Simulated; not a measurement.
**C3H9NOSi (SMILES C=N[SiH2]COC): density, localisation and related maps**

Input

```
crystal:
  periodic: [false, false, false]
  atoms:
    - { symbol: C, position_ang: [1.7184, -0.9215, -1.1963] }
    - { symbol: "N", position_ang: [1.0008, -1.5125, -0.3048] }
    - { symbol: Si, position_ang: [0.8644, -0.6875, 1.2283] }
    - { symbol: C, position_ang: [-0.6712, 0.3954, 1.1664] }
    - { symbol: O, position_ang: [-0.7624, 1.3933, 0.1289] }
    - { symbol: C, position_ang: [-1.5503, 0.96, -0.9746] }
    - { symbol: H, position_ang: [2.236, 0.0473, -1.0632] }
    - { symbol: H, position_ang: [1.8421, -1.397, -2.1836] }
    - { symbol: H, position_ang: [2.0967, 0.117, 1.432] }
    - { symbol: H, position_ang: [0.7597, -1.7049, 2.3023] }
    - { symbol: H, position_ang: [-0.6955, 0.952, 2.11] }
    - { symbol: H, position_ang: [-1.57, -0.2334, 1.163] }
    - { symbol: H, position_ang: [-2.587, 0.8041, -0.6609] }
    - { symbol: H, position_ang: [-1.5335, 1.745, -1.7354] }
    - { symbol: H, position_ang: [-1.1482, 0.0427, -1.412] }
basis:
  gaussian:
    orbitals: def2-SVPD
hamiltonian:
  xc: pbe0
output:
  orbitals: {}
  forces: true
```

Run with:

```sh
python energy.py
```

Not at a stationary point (largest force 2.0 eV/Å).

Computed with SCF PBE0, Gaussian basis.

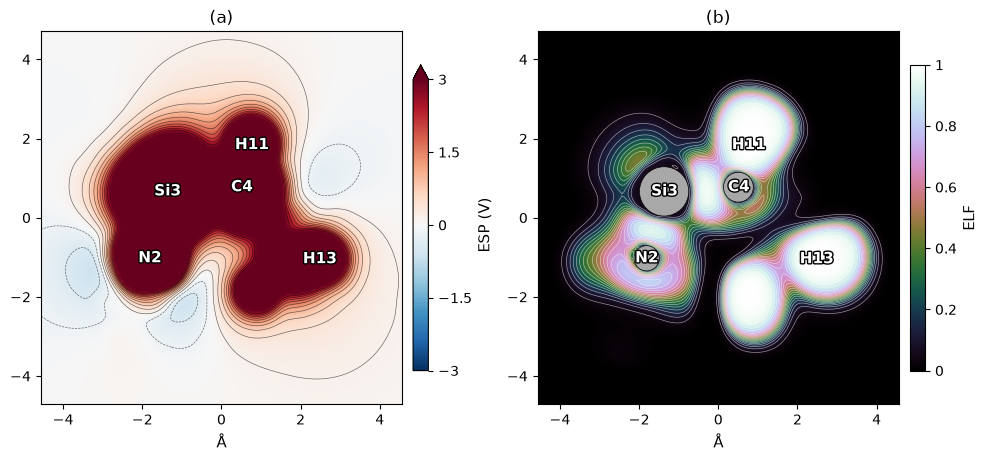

Figure 1. (a) molecular electrostatic potential; (b) electron localisation function on the plane of atoms N2, Si3 and C4. Grey discs cover the atomic cores in the ELF map.

Read the bonding off the picture.

The section cuts through N, Si, C and H sites. Si–N (1.75 Å): the ELF peaks at about 0.95 between the atoms, as expected for a shared but strongly polarised pair. C–Si (1.88 Å): the ELF peaks at about 1 between the atoms, as expected for a covalent bond. C–H (1.10 Å): the ELF climbs to about 1 towards the hydrogen, as it does in any bond to H; a covalent bond by its length. In this plane, outside the dense part of the molecule, the potential is most negative (−0.6 V) near N2.

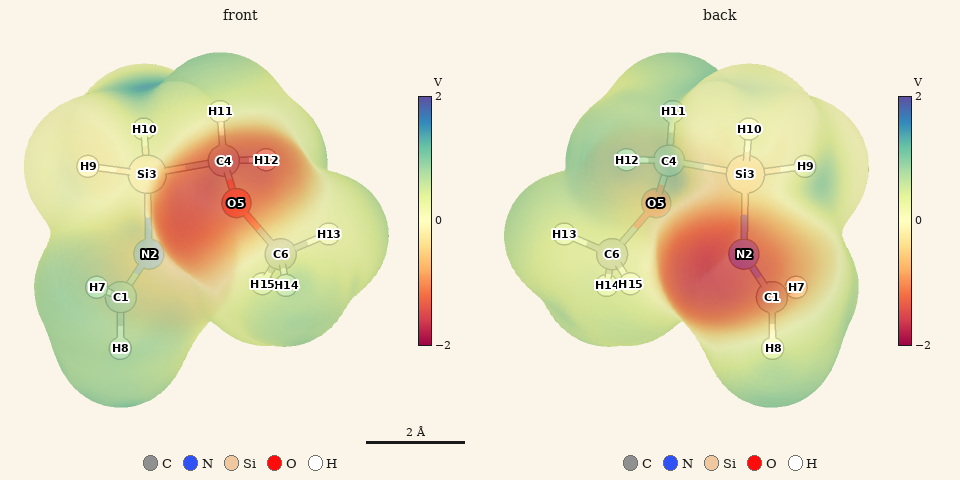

Figure 2. The electrostatic potential painted on the density surface at 0.002 e/bohr³, seen from the front and from behind; red is negative and blue positive.

Describe the electrostatic potential map.

The most negative region (about −1.6 V) lies over N2, the most positive (about +1.2 V) over Si3. N2 is a likely acceptor of a hydrogen bond.

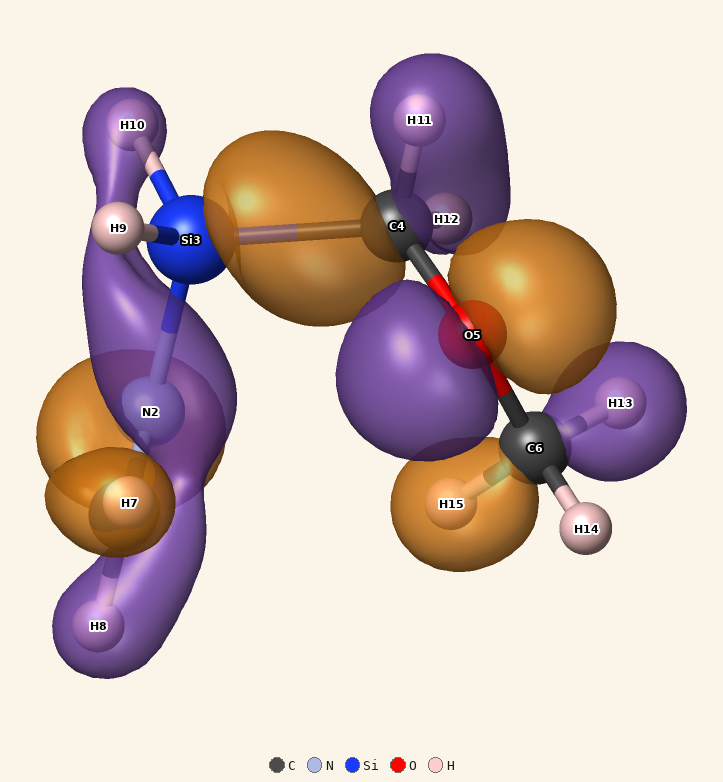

Figure 3. One frontier orbital at ±0.1 Å⁻³ᐟ² (orange and purple are the two phases), seen at a tilt.

Which orbital is it: HOMO or LUMO?

The HOMO, at −7.07 eV. Its weight (Hirshfeld) is mainly on O5 (about 35 %), N2 (about 15 %), C4 (about 15 %) and Si3 (about 10 %).

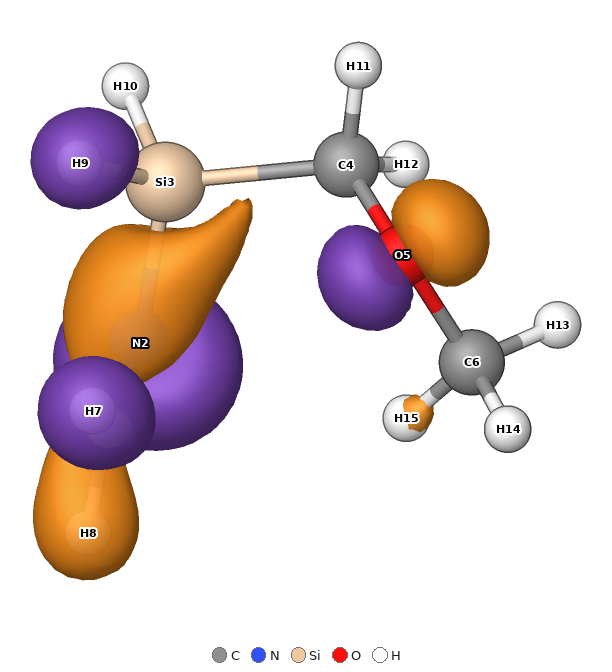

Figure 4. The HOMO−1 at ±0.15 Å⁻³ᐟ² (orange and purple are the two phases), seen across its widest extent.

What is the character of this orbital?

Its weight (Hirshfeld) is mainly on N2 (about 45 %), O5 (about 10 %), Si3 (about 10 %) and C1 (about 10 %). Its energy is −7.43 eV.

Time and hardware: the run behind this (15 atoms in its input) took 16 s of wall time on one thread of Arm Neoverse V1. The host was shared with other jobs. The program was a development build.
